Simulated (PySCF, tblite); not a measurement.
# C5H11F2S2−, an ion with solvent molecules as drawn: infrared bands, interaction energy, NMR shifts and electronic excitations, part 3 of 4

tblite 0.8.0 and PySCF 2.14.0. Atoms count from 0, parts from 1. The steps go on from the part before.

## 5. Nuclear shieldings: PBE0/pcSseg-1

What the job is given:

```
{"job": {"kind": "nmr", "xc": "PBE0", "basis": "pcSseg-1"}, "charge": -1, "multiplicity": 1, "parts": [{"atoms": "0-15", "charge": -1, "multiplicity": 1}, {"atoms": "16-17", "charge": 0, "multiplicity": 1}, {"atoms": "18-19", "charge": 0, "multiplicity": 1}]}
C     -1.838729    -0.451343    -0.366530
C     -1.845369     0.642747     0.681539
S     -0.271934     0.696429     1.626653
C      0.812985     1.234454     0.338610
C      1.667363     0.435563    -0.307854
C      1.841025    -1.018092    -0.046931
S      2.662008     1.148739    -1.563064
H     -2.776529    -0.449642    -0.921015
H     -1.020374    -0.294799    -1.066070
H     -1.707572    -1.424316     0.101333
H     -1.980092     1.625761     0.227407
H     -2.622389     0.480431     1.428802
H      0.739598     2.287578     0.112757
H      2.886603    -1.234887     0.168391
H      1.568961    -1.595195    -0.929968
H      1.226113    -1.332210     0.794050
F      3.827466    -1.356794    -2.466125
H      3.241712    -0.043167    -2.000591
F      2.284533    -3.080728    -2.822881
H      2.980984    -2.349329    -2.690228
```

Method: GIAO PBE0/pcSseg-1 NMR shielding, non-relativistic, gas phase.

The log of the run:

```text
coarse grid: 17672 points
cycle   1  E = -1192.3115119731  dE =  5.253e-01  |g| = 8.831e-01  |ddm| = 3.937e+00
cycle   2  E = -1192.2332824961  dE =  7.823e-02  |g| = 1.200e+00  |ddm| = 1.805e+00
cycle   3  E = -1192.4480185032  dE = -2.147e-01  |g| = 1.247e-01  |ddm| = 1.062e+00
cycle   4  E = -1192.4507483912  dE = -2.730e-03  |g| = 4.673e-02  |ddm| = 1.488e-01
cycle   5  E = -1192.4510514697  dE = -3.031e-04  |g| = 1.213e-02  |ddm| = 3.844e-02
cycle   6  E = -1192.4510780887  dE = -2.662e-05  |g| = 3.381e-03  |ddm| = 1.431e-02
cycle   7  E = -1192.4510799327  dE = -1.844e-06  |g| = 1.740e-03  |ddm| = 4.152e-03
final grid: 161832 points
cycle   8  E = -1192.5198917108  dE = -6.624e-05  |g| = 1.105e-02  |ddm| = 4.277e-02
cycle   9  E = -1192.5198634529  dE =  2.826e-05  |g| = 1.519e-02  |ddm| = 2.494e-02
cycle  10  E = -1192.5199208833  dE = -5.743e-05  |g| = 1.572e-03  |ddm| = 1.642e-02
cycle  11  E = -1192.5199214839  dE = -6.006e-07  |g| = 3.984e-04  |ddm| = 2.083e-03
cycle  12  E = -1192.5199215201  dE = -3.614e-08  |g| = 1.520e-04  |ddm| = 5.752e-04
cycle  13  E = -1192.5199215254  dE = -5.361e-09  |g| = 4.474e-05  |ddm| = 1.833e-04
cycle  14  E = -1192.5199215259  dE = -4.366e-10  |g| = 1.097e-05  |ddm| = 4.498e-05
converged SCF energy = -1192.5199215259

GIAO shielding tensors (ppm)
atom      isotropic    diamagn.    paramagn.     s11        s22        s33       span
  0 C      170.324     248.876     -78.552    150.224    174.248    186.500     36.276
  1 C      148.347     250.787    -102.440    134.025    141.372    169.644     35.620
  2 S      497.221    1058.215    -560.994    360.908    447.976    682.779    321.871
  3 C       81.312     258.645    -177.333     -3.355    120.201    127.090    130.444
  4 C       11.592     260.733    -249.141    -98.523    -11.820    145.117    243.640
  5 C      162.879     250.549     -87.670    149.198    161.414    178.025     28.827
  6 S      497.843    1056.871    -559.028    248.403    494.615    750.510    502.107
  7 H       30.941      29.841       1.100     25.813     28.062     38.949     13.136
  8 H       29.998      32.120      -2.123     25.026     30.603     34.365      9.339
  9 H       30.950      31.377      -0.426     27.435     29.214     36.202      8.767
 10 H       29.622      31.823      -2.201     24.233     28.703     35.930     11.697
 11 H       29.869      31.216      -1.347     24.518     28.019     37.068     12.550
 12 H       26.476      33.733      -7.256     20.436     27.971     31.021     10.585
 13 H       29.839      28.864       0.975     25.778     28.511     35.227      9.448
 14 H       28.977      30.824      -1.847     23.952     27.232     35.748     11.796
 15 H       28.963      32.162      -3.199     23.295     30.390     33.204      9.909
 16 F      349.635     479.889    -130.253    283.486    332.546    432.875    149.388
 17 H       17.309      21.838      -4.530      3.596      8.804     39.526     35.930
 18 F      415.583     473.331     -57.748    354.263    375.953    516.534    162.271
 19 H       17.228      20.138      -2.910      0.204      3.299     48.180     47.977

== part 1 alone, relaxed ==
coarse grid: 14264 points
cycle   1  E = -991.6519293364  dE =  6.550e-01  |g| = 4.919e-01  |ddm| = 3.741e+00
cycle   2  E = -991.6557845097  dE = -3.855e-03  |g| = 5.232e-01  |ddm| = 2.029e+00
cycle   3  E = -991.7362646050  dE = -8.048e-02  |g| = 7.366e-02  |ddm| = 1.141e+00
cycle   4  E = -991.7373671806  dE = -1.103e-03  |g| = 4.312e-02  |ddm| = 1.696e-01
cycle   5  E = -991.7378390318  dE = -4.719e-04  |g| = 1.249e-02  |ddm| = 6.379e-02
cycle   6  E = -991.7378769305  dE = -3.790e-05  |g| = 3.932e-03  |ddm| = 1.838e-02
cycle   7  E = -991.7378802978  dE = -3.367e-06  |g| = 1.019e-03  |ddm| = 5.129e-03
final grid: 127880 points
cycle   8  E = -991.7849825129  dE = -3.054e-05  |g| = 1.027e-02  |ddm| = 3.213e-02
cycle   9  E = -991.7849531924  dE =  2.932e-05  |g| = 1.456e-02  |ddm| = 2.501e-02
cycle  10  E = -991.7850082487  dE = -5.506e-05  |g| = 1.579e-03  |ddm| = 1.814e-02
cycle  11  E = -991.7850089542  dE = -7.055e-07  |g| = 3.270e-04  |ddm| = 2.765e-03
cycle  12  E = -991.7850089796  dE = -2.543e-08  |g| = 1.082e-04  |ddm| = 4.588e-04
cycle  13  E = -991.7850089824  dE = -2.728e-09  |g| = 3.766e-05  |ddm| = 1.414e-04
cycle  14  E = -991.7850089827  dE = -3.320e-10  |g| = 9.652e-06  |ddm| = 4.648e-05
converged SCF energy = -991.7850089827

GIAO shielding tensors (ppm)
atom      isotropic    diamagn.    paramagn.     s11        s22        s33       span
  0 C      171.025     248.158     -77.133    151.080    175.888    186.107     35.028
  1 C      145.852     249.778    -103.926    131.892    135.417    170.247     38.355
  2 S      490.987    1057.330    -566.343    359.273    436.880    676.808    317.535
  3 C       93.676     255.736    -162.060     20.451    118.026    142.551    122.100
  4 C       -4.423     254.468    -258.890   -130.458    -29.155    146.344    276.802
  5 C      157.631     248.321     -90.690    143.408    147.061    182.424     39.017
  6 S      392.231    1057.310    -665.079    193.249    469.059    514.384    321.135
  7 H       31.080      29.591       1.489     25.970     28.278     38.992     13.022
  8 H       29.825      30.871      -1.045     25.207     30.245     34.025      8.818
  9 H       31.180      30.929       0.251     27.599     29.453     36.488      8.889
 10 H       29.772      31.473      -1.701     24.300     29.097     35.921     11.621
 11 H       30.056      31.251      -1.195     25.165     28.096     36.907     11.743
 12 H       26.336      32.952      -6.616     19.850     27.999     31.159     11.309
 13 H       30.170      28.920       1.250     26.588     28.459     35.464      8.877
 14 H       30.119      30.158      -0.039     27.356     28.929     34.072      6.716
 15 H       28.322      31.154      -2.832     22.941     29.783     32.242      9.301

== part 2 alone, relaxed ==
coarse grid: 1712 points
cycle   1  E = -100.2866196453  dE = -4.703e-02  |g| = 4.925e-01  |ddm| = 8.624e-01
cycle   2  E = -100.2714641576  dE =  1.516e-02  |g| = 6.275e-01  |ddm| = 4.911e-01
cycle   3  E = -100.3250610851  dE = -5.360e-02  |g| = 1.863e-02  |ddm| = 2.541e-01
cycle   4  E = -100.3251113535  dE = -5.027e-05  |g| = 3.379e-03  |ddm| = 8.876e-03
cycle   5  E = -100.3251127604  dE = -1.407e-06  |g| = 6.973e-05  |ddm| = 1.263e-03
final grid: 16976 points
cycle   6  E = -100.3344748827  dE = -9.131e-06  |g| = 2.981e-03  |ddm| = 6.106e-03
cycle   7  E = -100.3344743172  dE =  5.655e-07  |g| = 3.666e-03  |ddm| = 2.589e-03
cycle   8  E = -100.3344760708  dE = -1.754e-06  |g| = 3.102e-05  |ddm| = 1.413e-03
cycle   9  E = -100.3344760710  dE = -1.837e-10  |g| = 6.202e-06  |ddm| = 2.097e-05
converged SCF energy = -100.3344760710

GIAO shielding tensors (ppm)
atom      isotropic    diamagn.    paramagn.     s11        s22        s33       span
  0 F      404.801     465.023     -60.222    366.139    366.139    482.126    115.987
  1 H       28.812      28.844      -0.032     21.748     21.748     42.938     21.190
```

Wall time 66 s (1 thread of Arm Neoverse V1, shared host); peak memory 0.95 GiB.

Shifts follow as δ = σ(reference) − σ, with reference shieldings (ppm) from runs at the same level and on the same kind of geometry: ¹H TMS 31.72, ¹³C TMS 186.9, ¹⁹F CFCl3 170.9, ³³S CS2 504. The references are single molecules in the gas phase, so shifts against H2O, NH3, PH3, H3PO4 or CFCl3 are not on the usual liquid scales and can be off by tens of ppm. Each atom is listed at this fixed geometry, with no averaging over motion; a spectrum would average atoms that exchange fast.

```
atoms  σ (ppm)  δ (ppm)
   C4     11.6    175.3
   C3     81.3    105.6
   C1    148.3     38.6
   C5    162.9     24.0
   C0    170.3     16.6
  H19    17.23    14.49
  H17    17.31    14.41
  H12    26.48     5.24
  H15    28.96     2.75
  H14    28.98     2.74
  H10    29.62     2.09
  H13    29.84     1.88
  H11    29.87     1.85
   H8    30.00     1.72
   H7    30.94     0.78
   H9    30.95     0.77
   S2      497        7
   S6      498        6
  F16    349.6   -178.7
  F18    415.6   -244.6
```

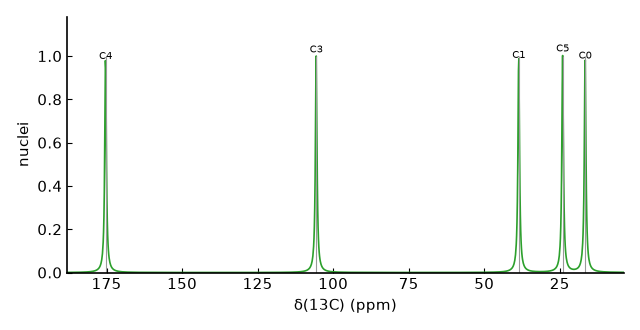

¹³C lines at the computed shifts, without couplings. Lines are broadened to a width of 0.63 ppm (Lorentzian).

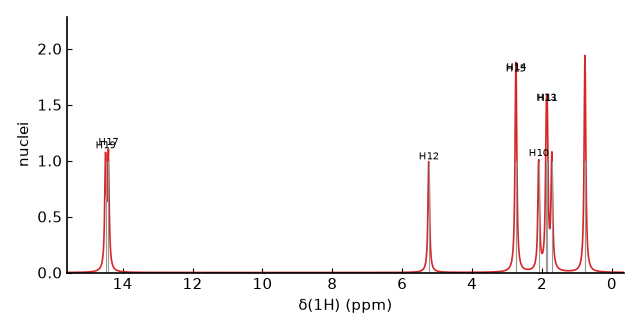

¹H lines at the computed shifts, without couplings. Lines are broadened to a width of 0.05 ppm (Lorentzian).

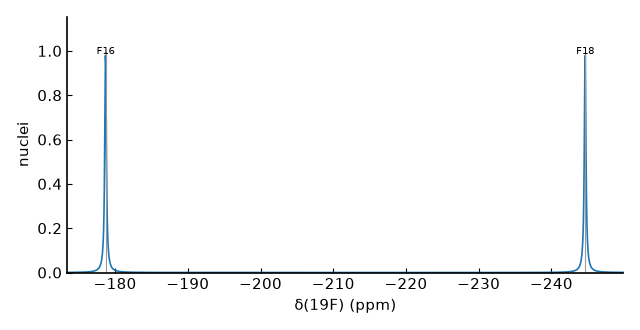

¹⁹F lines at the computed shifts, without couplings. Lines are broadened to a width of 0.26 ppm (Lorentzian).

Charges from the same density, by scheme (e):

| atoms | Mulliken | IAO | Hirshfeld | ESP fit |
| --- | --- | --- | --- | --- |
| C0 | -0.26 | -0.42 | -0.13 | -0.06 |
| C1 | -0.35 | -0.33 | -0.08 | -0.04 |
| S2 | -0.05 | 0.06 | -0.04 | -0.33 |
| C3 | -0.22 | -0.37 | -0.13 | -0.15 |
| C4 | -0.38 | -0.05 | 0.01 | 0.05 |
| C5 | -0.15 | -0.44 | -0.13 | -0.03 |
| S6 | -0.19 | -0.14 | -0.14 | -0.49 |
| F16 | -0.64 | -0.64 | -0.38 | -0.67 |
| F18 | -0.50 | -0.60 | -0.37 | -0.57 |

Mulliken charges:

C0 -0.26; C1 -0.35; S2 -0.05; C3 -0.22; C4 -0.38; C5 -0.15; S6 -0.19; H7 0.09; H8 0.16; H9 0.11; H10 0.13; H11 0.12; H12 0.10; H13 0.13; H14 0.15; H15 0.11; F16 -0.64; H17 0.27; F18 -0.50; H19 0.36

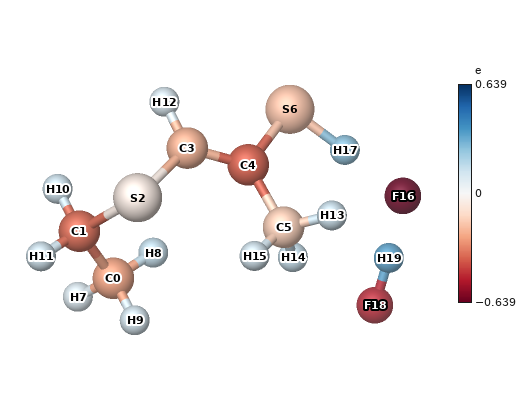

Mulliken charges, as colours on the atoms.

Mayer bond orders: C0–C1 1.03, C1–S2 0.98, S2–C3 1.05, C3–C4 1.68, C4–C5 1.08, C4–S6 1.17.

(Part 3 of 4 ends here.)
